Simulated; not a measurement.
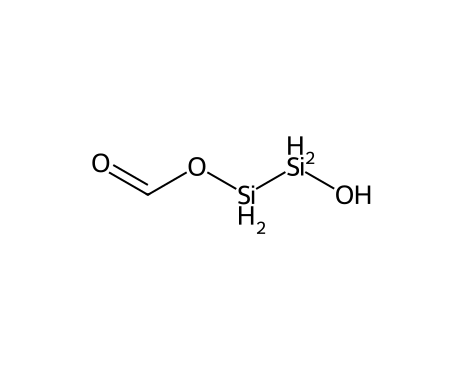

Source: calculation with the program.

2D structure.

Transcribe the drawing into SMILES.

O=CO[SiH2][SiH2]O

Give the formula, hydrogens included.

CH6O3Si2.

An optimisation with PBE-D4/def2-SVP gave a structure of which point group?

C1. Other conformers may differ.

Time and hardware: the run behind this (12 atoms in its input) needed 24 s (wall time) on 2 threads of AMD EPYC 7R13. The host was shared, so the time is rough. The program was a development build.
